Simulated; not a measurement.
**Run report: NiPtCl3, single-point calculation (part 1 of 3)**

- system: NiPtCl3 (P4mm, 5 atoms in the cell)
- method: DFT PBE, scalar-relativistic, plane waves, PAW, spin-polarised

The structure was built on a prototype by a generator; it need not be a known phase. It belongs to a series of runs on one base structure; here: tetragonal perovskite type (P4mm, No. 99). Figures and captions count atoms from 1; the log counts them from 0 in places.

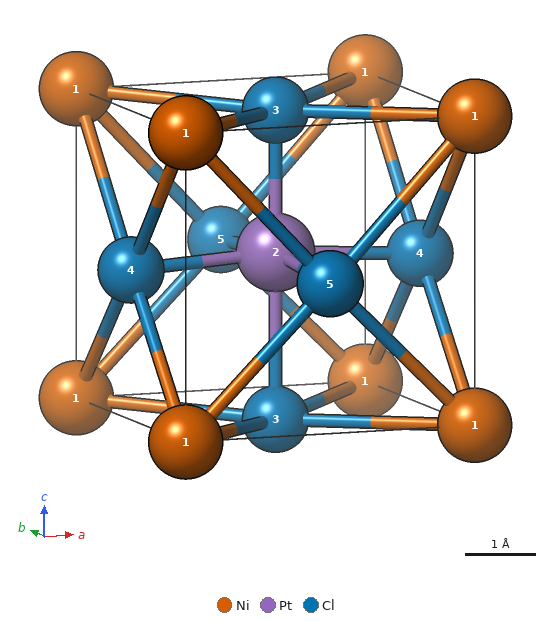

Fig. 1: The structure as given in the input (ball-and-stick view of the cell of the calculation, seen slightly off an axis; atoms are numbered from 1 in the order of the input). An atom can appear more than once, as a periodic image.

### Key numbers

| quantity | value |
| --- | --- |
| outcome | converged |
| space group (tolerance 0.01 Å) | P4mm (99) |
| electrons treated | 57 |
| free energy | −21596.9899 eV |
| Fermi energy | 11.259 eV |
| gap on the k-point mesh | none (metallic) |
| net moment of the cell | 0.89 μB |
| integrated absolute moment | 1.00 μB |
| pressure | 29.10 GPa |
| largest force (length of the vector) | 5.716 eV/Å |
| hardware | 1 thread of Arm Neoverse V1, 24 GiB of memory available, shared host |
| wall time | 50 s |
| peak memory | 0.37 GiB |

Spin–orbit coupling is left out, which matters for Pt. The cell is under a pressure of 29 GPa at this level, so it is not at its equilibrium volume.

### Input file
```yaml
crystal:
  lattice:
    - [4.4330765778, 0.0, 0.0]
    - [0.0, 4.4330765778, 0.0]
    - [0.0, 0.0, 4.4886289158]
  atoms:
    - { symbol: Ni, position: [0.0, 0.0, 0.0], spin: 2.0 }
    - { symbol: Pt, position: [0.5, 0.5, 0.515] }
    - { symbol: Cl, position: [0.5, 0.5, 0.975] }
    - { symbol: Cl, position: [0.0, 0.5, 0.485] }
    - { symbol: Cl, position: [0.5, 0.0, 0.485] }
basis:
  ecutwfc: 420
kpoints:
  mp_grid: { grid: [4, 4, 4] }
hamiltonian:
  xc: pbe
scf:
  occupations: { method: gaussian, width: 0.1 }
  lower_state_search: "off"
output:
  forces: true
  stress: true
  eigenvalues: true
  populations: true
magnetization:
  spin_polarized: true
```

Command:
```bash
dft run input.yaml --threads 1 --pin off --max-ram 2560MiB --backend cpu --events-out ev --progress --plain --runs-dir out
```

### The program's output
```
Engine: dft, aarch64-unknown-linux-gnu
Pseudopotentials: kind: paw
Pseudopotential: Ni, paw, valence charge 18, recommended cutoff 420 eV (normal), Ni.paw
Pseudopotential: Pt, paw, valence charge 18, recommended cutoff 420 eV (normal), Pt.paw
Pseudopotential: Cl, paw, valence charge 7, recommended cutoff 420 eV (normal), Cl.paw
Functional definition: PBE
  parameter kappa = 0.804
  parameter beta = 0.06672455060314922
  exchange = pbe_x(kappa = kappa, mu = beta*pi^2/3)
  correlation = pbe_c(beta = beta)
Crystal: 5 atoms, lattice volume = 88.211 Å³
Basis set: ecut = 420 eV, 1743 PW (Γ), exchange–correlation on 60×60×64 points (8 copies of the dense FFT grid, shifted against one another)
Bands: 36, of which v1, the nominal top of the filled ones, is band 29 counted from 1 (28 counted from 0)
Symmetry: 8 space group operations
Space group: P4mm (ITA 99), of the structure as read, at distance tolerance 4.5e-5 Å
Magnetic group: BNS 99.163 (UNI 823), of the structure as read, at distance tolerance 4.5e-5 Å
k-points: 18 of 64 (time reversal used)
Non-local potential: Ni, projectors of the file, l = 0: 3, l = 1: 2, l = 2: 3, l = 3: 1
Non-local potential: Pt, projectors of the file, l = 0: 3, l = 1: 2, l = 2: 2, l = 3: 1
Non-local potential: Cl, projectors of the file, l = 0: 2, l = 1: 2, l = 2: 2
PAW form: soft (Blöchl's): semilocal exchange-correlation on the pseudo side does not see the compensation charge
PAW one-centre angular grid: Ni, 590 points (default); XC on 64 Gauss nodes
PAW one-centre angular grid: Pt, 590 points (default); XC on 64 Gauss nodes
PAW one-centre angular grid: Cl, 110 points (default); XC on 64 Gauss nodes
Initial density: superposition of atomic densities (chi_scale 0.1, normalization cell, long waves kept (reshape's long-wave potential 0.02 eV rms))
Starting moments: Σ|m| = 2 μB on 1 of 5 sites
Initial wavefunctions: pseudopotential atomic-orbital guess
Functional: x = pbe(κ = 0.804, μ = 0.2195149727645171), c = pbe(β = 0.06672455060314922)
```
